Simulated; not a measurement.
## Electronic structure of Cl3H3InP (SMILES [PH3+][In-]([Cl])([Cl])[Cl]) in real space

The calculation's input:

```
crystal:
  periodic: [false, false, false]
  atoms:
    - {symbol: P, position_ang: [-1.080401, -0.136402, 0.574912]}
    - {symbol: In, position_ang: [1.302095, 0.145475, -0.694677]}
    - {symbol: Cl, position_ang: [2.390548, -1.714392, 0.180369]}
    - {symbol: Cl, position_ang: [0.547064, 0.024119, -2.891219]}
    - {symbol: Cl, position_ang: [1.895953, 2.236517, 0.132635]}
    - {symbol: H, position_ang: [-1.504842, 0.914870, 1.409188]}
    - {symbol: H, position_ang: [-1.228445, -1.225937, 1.453747]}
    - {symbol: H, position_ang: [-2.229771, -0.301350, -0.220754]}
basis:
  gaussian: {orbitals: def2-TZVPP}
hamiltonian: {xc: pbe0, dispersion: d4}
output: {orbitals: {seedname: orbitals}}
```

Run with:

```sh
dft run in.yaml --threads 4 --pin off --events-out ev --progress --plain --max-ram 10444MiB
```

Geometry: PBE0-D4/def2-TZVP; core potentials replace the inner electrons of In.

All numbers below come from RKS PBE0-D4/def2-TZVPP.

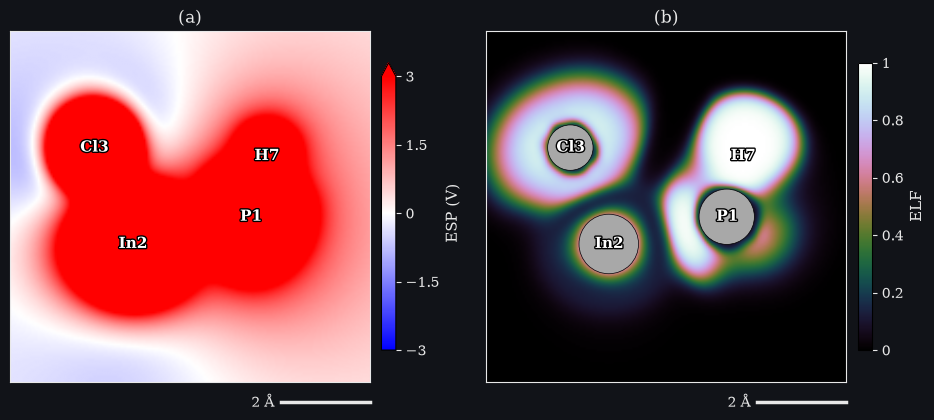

Figure 1. (a) electrostatic potential; (b) ELF on the plane of atoms P1, In2 and Cl3. Grey discs cover the atomic cores in the ELF map.

### What do the fields say about this system?

The section cuts through P, In, Cl and H sites.
In–Cl (2.33 Å): the ELF peaks at about 0.80 in the valence shell of Cl, 0.8 Å from its nucleus, and drops to about 0.15 between the two atoms.
In–P (2.71 Å): the ELF peaks at about 1 in the valence shell of P, 1.0 Å from its nucleus, and drops to about 0.15 between the two atoms.
P–H (1.41 Å): the ELF climbs to about 1 towards the hydrogen, as it does in any bond to H.
The ELF also peaks beside Cl3, away from the bonds: lone-pair regions.
In this plane, outside the dense part of the molecule, the potential is most negative (−0.8 V) near Cl3.

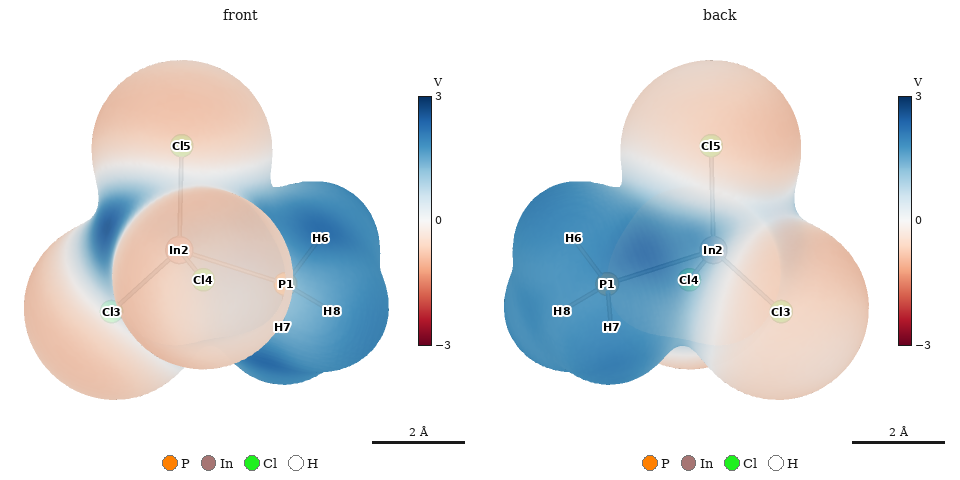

Figure 2. The molecular electrostatic potential painted on the density surface at 0.002 e/bohr³, seen from the front and from behind; the colour scale runs from red (negative) to blue (positive).

### Where is the surface potential most negative and most positive?

The most negative region (about −0.8 V, or −18 kcal/mol for a unit charge) lies over Cl3, Cl4 and Cl5, the most positive (about +2.3 V, or +53 kcal/mol for a unit charge) over P1 and In2.

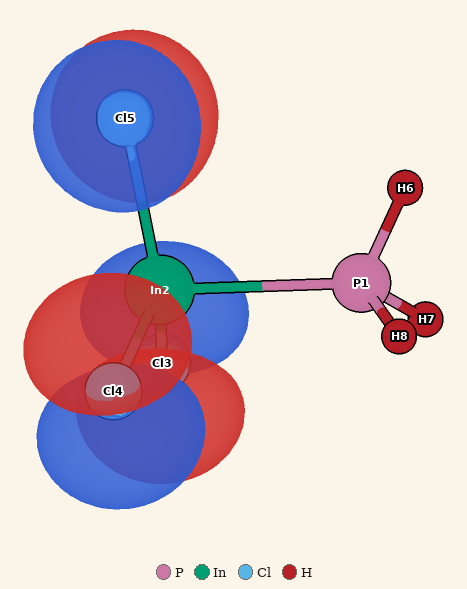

Figure 3. One frontier orbital at ±0.08 Å⁻³ᐟ² (blue and red are the two phases), seen at a tilt.

### Which orbital is it: HOMO or LUMO?

The HOMO, at −8.73 eV. Its weight (Hirshfeld) is mainly on Cl4 (about 30 %), Cl3 (about 30 %) and Cl5 (about 30 %); largely a combination of lone pairs on Cl4, Cl3 and Cl5.

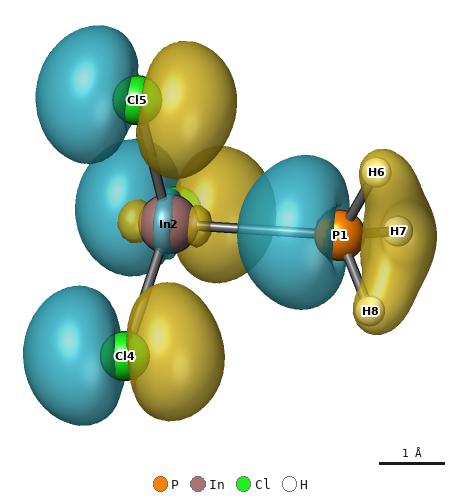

Figure 4. The HOMO−1 at ±0.08 Å⁻³ᐟ² (yellow and cyan are the two phases), seen at a tilt.

### What is the character of this orbital?

By Hirshfeld shares it lies mainly on Cl4 (about 25 %), Cl3 (about 25 %), Cl5 (about 25 %), P1 (about 15 %) and In2 (about 5 %); largely a combination of lone pairs on Cl4, Cl3, Cl5 and P1. Its energy is −8.81 eV.

Timing: a run of the PBE0-D4/def2-TZVPP single point behind this (8 atoms in its input) took 9 s of wall time on 4 threads of Arm Neoverse N1. The host was shared with other jobs. The program was a development build.
